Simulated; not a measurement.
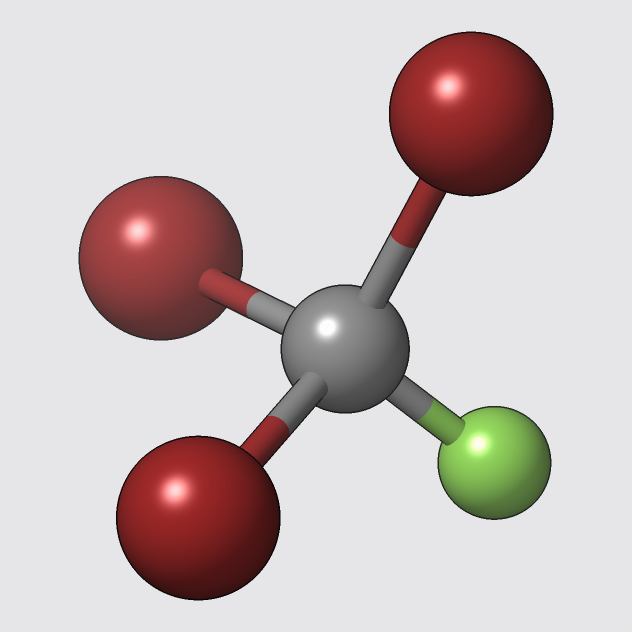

Colours: fluorine green, carbon grey, bromine red.

Identify the structure.

The molecule is CBr3F. Its SMILES string is `FC(Br)(Br)Br`. Among its groups: C–F bond, C–Br bond. This geometry has C3v symmetry. Coordination: 1 C tetrahedral.

More results for the same structure follow; atom numbers are the same in all pictures, views and colours differ. Computed geometry: PBE0-D4/def2-TZVP optimisation.

### Electronic properties

Method: RKS ωB97M-V/def2-TZVPP.

Computed properties:

- dipole moment: 0.44 D
- HOMO energy (Kohn–Sham orbital): −10.51 eV
- LUMO energy (Kohn–Sham orbital): −0.07 eV
- HOMO–LUMO gap: 10.44 eV

### Vibrations

Harmonic vibrations computed with RKS PBE0-D4/def2-TZVP at a stationary point of the same level.

How many vibrational modes are there, and where do they lie?

9 modes: 149, 149, 221, 312, 312, 410, 749, 749, 1117 cm⁻¹.

### Charges

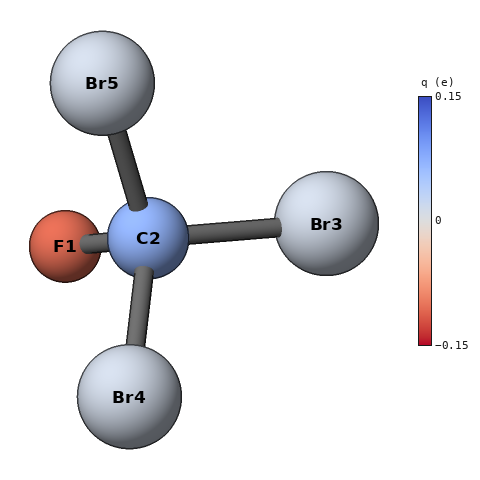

Atoms are coloured by their Mulliken charges. Method: RKS ωB97M-V/def2-TZVPP.

Give the Mulliken charges atom by atom.

```
atom  value (e)
  F1      −0.10
  C2       0.07
 Br3       0.01
 Br4       0.01
 Br5       0.01
```

Mulliken values depend strongly on the basis set and can even reverse the polarity of a bond.

Wall time of the runs with 5 atoms in the input: wB97M-V/def2-TZVPP single point, 13 s; PBE0-D4/def2-TZVP relaxation, 25 s; PBE0-D4/def2-TZVP vibrational analysis, 2 min. They ran on 4 threads of Arm Neoverse V2. Launch command: `dft run in.yaml --threads 4 --pin off --events-out ev --progress --plain --max-ram 10444MiB`. Each time covers all that its run computed. The hosts were shared with other jobs. The program was a development build.
